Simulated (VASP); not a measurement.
# A VASP study of CaMoO4 (powellite) (optB86b-vdW): structure first, properties next, part 2 of 6

How well does optB86b-vdW reproduce what experiment finds for CaMoO4 (powellite)? The cell is relaxed first, and properties follow on it. The start is a cell from a database of measured crystal structures.

VASP 6.6.1, plane waves and PAW; the level of theory is named at each step.

So far: Set-up; Relaxing cell and atoms (optB86b-vdW).

### 2. Relaxing cell and atoms (optB86b-vdW) (continued)

Level of this step: optB86b-vdW; plane waves and PAW (Ca_sv, Mo_sv, O) (VASP).

Relaxation path:

| step | energy less that of the first step (eV) | largest force (eV/Å) | pressure (GPa) | volume (Å³) |
| --- | --- | --- | --- | --- |
| 1 | 0.0000 | 0.6290 | 2.58 | 155.92 |
| 2 | 0.1642 | 1.2515 | -7.42 | 160.69 |
| 3 | -0.0319 | 0.0504 | -0.50 | 157.24 |
| 4 | -0.0319 | 0.0600 | -0.43 | 157.22 |
| 5 | -0.0344 | 0.0406 | -0.19 | 156.57 |
| 6 | -0.0353 | 0.0334 | 0.04 | 155.98 |
| 7 | -0.0353 | 0.0338 | 0.07 | 155.88 |
| 8 | -0.0358 | 0.0374 | -0.07 | 155.91 |
| 9 | -0.0361 | 0.0684 | -0.31 | 155.96 |
| 10 | -0.0362 | 0.0653 | -0.28 | 155.94 |
| 11 | -0.0365 | 0.0553 | -0.25 | 155.90 |
| 12 | -0.0369 | 0.0352 | -0.16 | 155.81 |
| 13 | -0.0372 | 0.0057 | 0.05 | 155.62 |

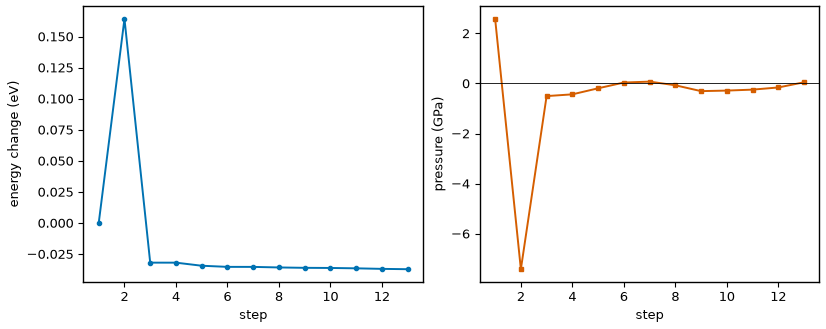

Energy and pressure along the relaxation.

| conventional cell, symmetrised | before | after | change |
| --- | --- | --- | --- |
| a (Å) | 5.224 | 5.230 | +0.1 % |
| b (Å) | 5.224 | 5.230 | +0.1 % |
| c (Å) | 11.428 | 11.378 | -0.4 % |
| volume (Å³/atom) | 12.99 | 12.97 | -0.2 % |

The atoms that moved most (Å, as changes of fractional coordinates times the final cell):

| atom | dx | dy | dz | length |
| --- | --- | --- | --- | --- |
| O5 | 0.019 | 0.001 | 0.011 | 0.022 |
| O9 | -0.019 | -0.001 | -0.011 | 0.022 |
| O6 | -0.001 | 0.019 | 0.011 | 0.022 |
| O10 | 0.001 | -0.019 | -0.011 | 0.022 |
| O11 | 0.019 | 0.001 | -0.011 | 0.022 |
| O7 | -0.019 | -0.001 | 0.011 | 0.022 |
| O8 | 0.001 | -0.019 | 0.011 | 0.022 |
| O12 | -0.001 | 0.019 | -0.011 | 0.022 |

Final coordinates:

```xyz
12
Lattice="-5.2301 0.0000 0.0000 0.0000 5.2301 0.0000 2.6151 -2.6151 -5.6891" Properties=species:S:1:pos:R:3 pbc="T T T"
Ca   -2.6151    0.0000   -2.8446
Ca    0.0000    0.0000    0.0000
Mo    0.0000    2.6151   -2.8446
Mo   -2.6151    2.6151    0.0000
O     0.7936    3.8888   -1.8730
O    -1.2738    0.7936   -4.7175
O    -0.7936    1.3413   -1.8730
O     1.2738   -0.7936   -4.7175
O    -3.4086    1.3413   -0.9716
O     1.2738    1.8215   -3.8162
O    -1.8215    3.8888   -0.9716
O    -1.2738    3.4086   -3.8162
```

This step gave:

| Quantity | Value |
| --- | --- |
| electrons | 96 |
| bands | 60 |
| irreducible k-points | 36 |
| symmetry operations | 8 |
| free energy (TOTEN) | -73.8161 eV |
| Fermi energy | 2.747 eV |
| pressure | 0.04679 GPa |
| metallic | no |
| valence top at k | 0, 0, 0 |
| conduction bottom at k | 0, 0, 0 |
| least direct gap at k | 0, 0, 0 |
| SCF cycles over all ionic steps | 94 |
| gap on the k-mesh | 3.316 eV |
| least direct gap on the k-mesh | 3.316 eV |

It ends with a largest force of 0.006 eV/Å and a pressure of 0.05 GPa. The volume lies -0.2 % from that of the database's start, which holds the thermal and zero-point expansion of its experiment.

### 3. Density, ELF and potential (optB86b-vdW)

The relaxed cell gets a fresh self-consistent run, on a basis set for its own volume, to fix the density and to check the remaining stress.

The input, INCAR:

```
SYSTEM = CaMoO4
PREC = Accurate
ENCUT = 520
EDIFF = 1E-06
NELM = 100
ISMEAR = 0
SIGMA = 0.05
LREAL = .FALSE.
ALGO = Normal
GGA = MK
AGGAC = 0
LUSE_VDW = .TRUE.
PARAM1 = 0.1234
PARAM2 = 1
LASPH = .TRUE.
NBANDS = 60
LORBIT = 11
LWAVE = .FALSE.
LCHARG = .TRUE.
ISIF = 2
LELF = .TRUE.
LVHAR = .TRUE.
```

The input, POSCAR:

```
CaMoO4
1.0
   -5.2301468654      0.0000000086      0.0000000000
    0.0000000086      5.2301468654      0.0000000000
    2.6150734284     -2.6150734370     -5.6891404778
Ca Mo O
2 2 8
Direct
    0.7500000000      0.2500000000      0.5000000000
    0.0000000000      0.0000000000      0.0000000000
    0.2500000000      0.7500000000      0.5000000000
    0.5000000000      0.5000000000      0.0000000000
    0.0128795633      0.9081508655      0.3292193516
    0.6581508655      0.5663397883      0.8292193516
    0.3163397883      0.4210684861      0.3292193516
    0.1710684861      0.2628795633      0.8292193516
    0.7371204367      0.3418491345      0.1707806484
    0.0918491345      0.6836602117      0.6707806484
    0.4336602117      0.8289315139      0.1707806484
    0.5789315139      0.9871204367      0.6707806484
```

The input, KPOINTS:

```
Automatic mesh
0
Gamma
6 6 6
0 0 0
```

PAW data sets: Ca_sv, Mo_sv and O (PBE family, release 64).

Launch:

```console
$ mpirun -np 8 vasp_std
```

Log:

```text
[banner, memory and clock lines left out]
running    8 mpi-ranks, on    1 nodes
 distrk:  each k-point on    8 cores,    1 groups
 distr:  one band on    1 cores,    8 groups

 POSCAR found type information on POSCAR CaMoO
 POSCAR found :  3 types and      12 ions
 [... a notice as in an earlier step ...]

 [... a notice as in an earlier step ...]

 [... a notice as in an earlier step ...]

 LDA part: xc-table for (Slater+PW92), standard interpolation
|                                                                             |
|           W    W    AA    RRRRR   N    N  II  N    N   GGGG   !!!           |
|           W    W   A  A   R    R  NN   N  II  NN   N  G    G  !!!           |
|           W    W  A    A  R    R  N N  N  II  N N  N  G       !!!           |
|           W WW W  AAAAAA  RRRRR   N  N N  II  N  N N  G  GGG   !            |
|           WW  WW  A    A  R   R   N   NN  II  N   NN  G    G                |
|           W    W  A    A  R    R  N    N  II  N    N   GGGG   !!!           |
|                                                                             |
|     The number of bands has been changed from the values supplied in        |
|     The orbitals not found in the WAVECAR file will be initialized with     |
|     random numbers, which is usually adequate. For correlated               |
|     calculations, however, you should redo the groundstate calculation.     |
|     I found NBANDS = 60. Now, NBANDS = 64.                                  |
|                                                                             |

 POSCAR, INCAR and KPOINTS ok, starting setup
 FFT: planning ... GRIDC
 FFT: planning ... GRID_SOFT
 FFT: planning ... GRID
 WAVECAR not read
 entering main loop
       N       E                     dE             d eps       ncg     rms          rms(c)
DAV:   1     0.103793409141E+04    0.10379E+04   -0.54021E+04  4608   0.152E+03
DAV:   2    -0.229079868548E+02   -0.10608E+04   -0.10193E+04  5560   0.441E+02
DAV:   3    -0.952797792895E+02   -0.72372E+02   -0.71871E+02  5968   0.121E+02
DAV:   4    -0.974127532591E+02   -0.21330E+01   -0.21273E+01  7344   0.178E+01
DAV:   5    -0.974786904412E+02   -0.65937E-01   -0.65914E-01  6152   0.261E+00    0.857E+01
DAV:   6    -0.765555094718E+02    0.20923E+02   -0.12363E+02  5280   0.542E+01    0.171E+01
DAV:   7    -0.748599934749E+02    0.16955E+01   -0.36017E+01  5328   0.298E+01    0.230E+01
DAV:   8    -0.738079794647E+02    0.10520E+01   -0.26377E+00  5336   0.966E+00    0.342E+00
DAV:   9    -0.738209180761E+02   -0.12939E-01   -0.19120E-01  6000   0.204E+00    0.137E+00
DAV:  10    -0.738165208174E+02    0.43973E-02   -0.43194E-02  5680   0.137E+00    0.469E-01
DAV:  11    -0.738154812028E+02    0.10396E-02   -0.98296E-03  6288   0.490E-01    0.120E-01
DAV:  12    -0.738156530404E+02   -0.17184E-03   -0.86117E-04  6440   0.147E-01    0.782E-02
DAV:  13    -0.738156859637E+02   -0.32923E-04   -0.11804E-04  6120   0.536E-02    0.209E-02
DAV:  14    -0.738156849355E+02    0.10282E-05   -0.19506E-05  5496   0.223E-02    0.155E-02
DAV:  15    -0.738156837998E+02    0.11357E-05   -0.43927E-06  4648   0.110E-02    0.201E-03
DAV:  16    -0.738156839722E+02   -0.17238E-06   -0.79040E-07  3160   0.428E-03
   1 F= -.73815684E+02 E0= -.73815684E+02  d E =-.114812E-23
```

It took 2.1 min on 8 MPI ranks of AMD EPYC 7R43, shared host; peak memory 2.2 GiB.

Parts of OUTCAR (step 3):

```text
  LATTYP: Found a body centered tetragonal cell.
 ALAT       =     5.2301468654
 C/A-ratio  =     2.1755184411

 Found     36 irreducible k-points:

   k-points           NKPTS =     36   k-points in BZ     NKDIM =     36   number of bands    NBANDS=     64

   dimension x,y,z NGX =    40 NGY =   40 NGZ =   50
   dimension x,y,z NGXF=    80 NGYF=   80 NGZF=  100

   ENCUT  =  520.0 eV  38.22 Ry    6.18 a.u.   9.72  9.72 12.62*2*pi/ulx,y,z

   NELECT =      96.0000    total number of electrons

 E-fermi :   2.7203

 k-point     1 :       0.0000    0.0000    0.0000
  band No.  band energies     occupation
    ...
     44       1.2417      2.00000
     45       1.7192      2.00000
     46       2.0524      2.00000
     47       2.3779      2.00000
     48       2.3779      2.00000
     49       5.6940      0.00000
     50       6.1157      0.00000
     51       6.4125      0.00000
     52       6.4535      0.00000
     53       7.8607      0.00000
    ...

 k-point     2 :       0.1667    0.0000    0.0000
  band No.  band energies     occupation
    ...
     44       1.4483      2.00000
     45       1.6537      2.00000
     46       2.0650      2.00000
     47       2.2826      2.00000
     48       2.2948      2.00000
     49       5.7670      0.00000
     50       6.1480      0.00000
     51       6.3892      0.00000
     52       6.4562      0.00000
     53       7.8372      0.00000
    ...

Total vdW correction in eV:     17.6242663

  Total        0.0353149      0.0353149      0.0726766      0.0000000      0.0000000      0.0000000
  in kB        0.3635746      0.3635746      0.7482220      0.0000003      0.0000000      0.0000000
  external PRESSURE =       0.4917904 kB  Pullay stress =       0.0000000 kB

  energy-cutoff  :      520.00
  volume of cell :      155.62
      direct lattice vectors                 reciprocal lattice vectors
    -5.230146865  0.000000009  0.000000000    -0.191199220  0.000000000 -0.087886738
     0.000000009  5.230146865  0.000000000     0.000000000  0.191199220 -0.087886738
     2.615073428 -2.615073437 -5.689140478     0.000000000  0.000000000 -0.175773476

 POSITION                                       TOTAL-FORCE (eV/Angst)
 -----------------------------------------------------------------------------------
     -2.61507      0.00000     -2.84457        -0.000000     -0.000000      0.000000
      0.00000      0.00000      0.00000        -0.000000     -0.000000      0.000000
      0.00000      2.61507     -2.84457        -0.000000     -0.000000      0.000000
     -2.61507      2.61507      0.00000        -0.000000     -0.000000      0.000000
      0.79357      3.88883     -1.87298         0.002823      0.004948     -0.000517
     -1.27376      0.79357     -4.71755        -0.004948      0.002823     -0.000517
     -0.79357      1.34132     -1.87298        -0.002823     -0.004948     -0.000517
      1.27376     -0.79357     -4.71755         0.004948     -0.002823     -0.000517
     -3.40864      1.34132     -0.97160        -0.002823     -0.004948      0.000517
      1.27376      1.82150     -3.81617         0.004948     -0.002823      0.000517
     -1.82150      3.88883     -0.97160         0.002823      0.004948      0.000517
     -1.27376      3.40864     -3.81617        -0.004948      0.002823      0.000517
 -----------------------------------------------------------------------------------
    total drift:                               -0.000000     -0.000000     -0.000000

  FREE ENERGIE OF THE ION-ELECTRON SYSTEM (eV)
  ---------------------------------------------------
  free  energy   TOTEN  =       -73.8156839722 eV

  energy  without entropy=      -73.8156839722  energy(sigma->0) =      -73.81568397

Total vdW correction in eV:     17.6242030

 total charge
# of ion       s       p       d       tot
------------------------------------------
    1        2.021   5.863   0.218   8.102
    2        2.021   5.863   0.218   8.102
    3        2.449   6.343   3.972  12.764
    4        2.449   6.343   3.972  12.764
    5        1.576   3.453   0.000   5.029
    6        1.576   3.453   0.000   5.029
    7        1.576   3.453   0.000   5.029
    8        1.576   3.453   0.000   5.029
    9        1.576   3.453   0.000   5.029
   10        1.576   3.453   0.000   5.029
   11        1.576   3.453   0.000   5.029
   12        1.576   3.453   0.000   5.029
--------------------------------------------------
tot         21.547  52.037   8.379  81.963

[... 2 parts as in an earlier step ...]

[... 7 further parts left out ...]
```

This step gave:

```
electronic cycles   : 16
bands               : 64
free energy (TOTEN) : -73.8157 eV
Fermi energy        : 2.720 eV
pressure            : 0.04918 GPa
```

Valence electrons inside each PAW sphere by angular momentum. Sphere charges, by row:

| atom | s (e) | p (e) | d (e) | tot (e) |
| --- | --- | --- | --- | --- |
| Ca1 | 2.021 | 5.863 | 0.218 | 8.102 |
| Ca2 | 2.021 | 5.863 | 0.218 | 8.102 |
| Mo3 | 2.449 | 6.343 | 3.972 | 12.76 |
| Mo4 | 2.449 | 6.343 | 3.972 | 12.76 |
| O5 | 1.576 | 3.453 | 0 | 5.029 |
| O6 | 1.576 | 3.453 | 0 | 5.029 |
| O7 | 1.576 | 3.453 | 0 | 5.029 |
| O8 | 1.576 | 3.453 | 0 | 5.029 |
| O9 | 1.576 | 3.453 | 0 | 5.029 |
| O10 | 1.576 | 3.453 | 0 | 5.029 |
| O11 | 1.576 | 3.453 | 0 | 5.029 |
| O12 | 1.576 | 3.453 | 0 | 5.029 |

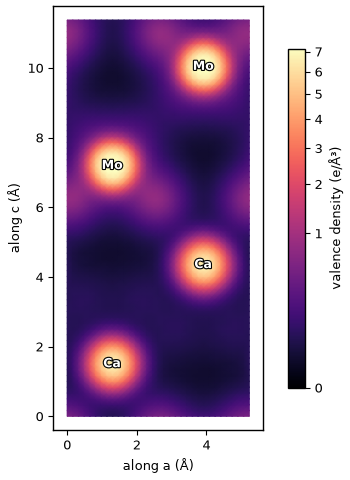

Valence density in the ac plane of the conventional cell at fractional y = 0.000, with atoms of Ca and Mo within 0.2 Å of it. It is the smooth field of the valence electrons, not physical close to the nuclei. The map starts off the cell's origin, so that atoms lie inside it. The colour scale is stretched toward low values.

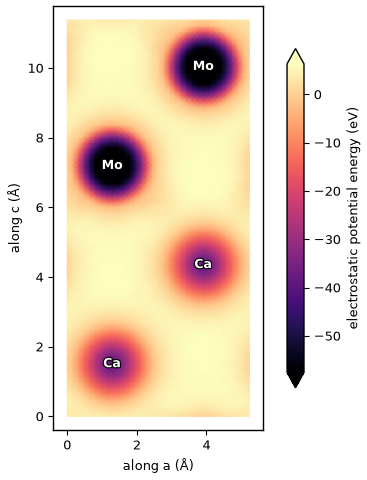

Electrostatic potential energy in the ac plane of the conventional cell at fractional y = 0.000, with atoms of Ca and Mo within 0.2 Å of it. With pseudopotentials it is smooth inside the atoms' cores, unlike the true potential. The map starts off the cell's origin, so that atoms lie inside it.

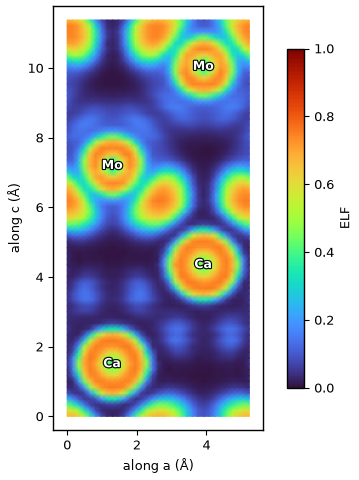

ELF in the ac plane of the conventional cell at fractional y = 0.000, with atoms of Ca and Mo within 0.2 Å of it. It is the smooth field of the valence electrons, not physical close to the nuclei. The map starts off the cell's origin, so that atoms lie inside it.

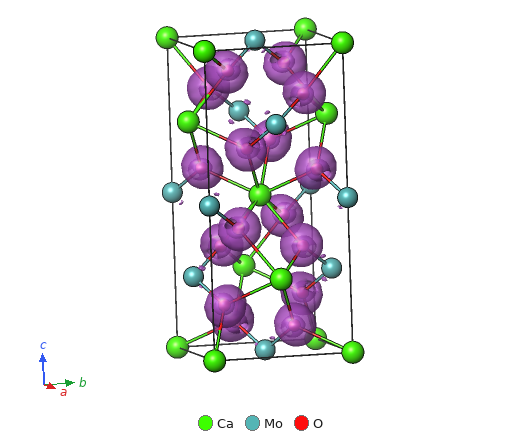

Surface of ELF = 0.77.

In this run the pressure is 0.05 GPa, small enough to go on.

[end of part 2 of 6]

[Lines on the potential files, build, host, timing and source positions are cut from VASP's logs without a mark.]

[Logs are printed without paths, hosts, clocks, repeated set-up lines and the standing remarks that a program may print on its own settings, such as how far it seeks lower states.]

[Hosts, paths, dates, database ids (printed as entryN), source tags and the programs' standing remarks are cut or masked in the printed files.]

[A measured line is paired with the nearest computed mode of its activity, which favours agreement.]

[In band tables of VASP the shares of atoms and orbitals are scaled to a sum of 1 inside the atoms' spheres.]
